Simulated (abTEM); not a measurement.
# Intensity of 110 against tilt in ScTe

ScTe, hexagonal, space group P6₃/mmc (No. 194), with a = 4.155 Å and c = 6.894 Å. A beam of 300 keV electrons is tilted in steps through the Bragg condition of 110 (1.0 on the axis, a tilt of 4.74 mrad), in a multislice simulation (abTEM) with the atoms at rest. It is also turned 46 mrad off the zone axis [001], so that at the Bragg condition 90 % or more of the intensity stays in the row of reflections through the direct beam and 110.

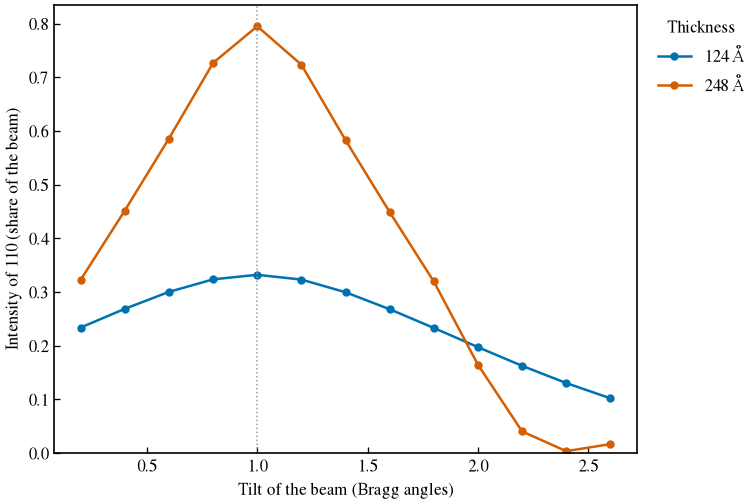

Behind 124 Å the curve is a single broad hump of 33 %. Behind 248 Å the highest value shown is 80 %, at the Bragg condition. The run says nothing on whether this crystal structure is the stable one.

Run time: 13 s on 1 thread of Arm Neoverse V2, shared host (abTEM, rocking curves, ScTe).
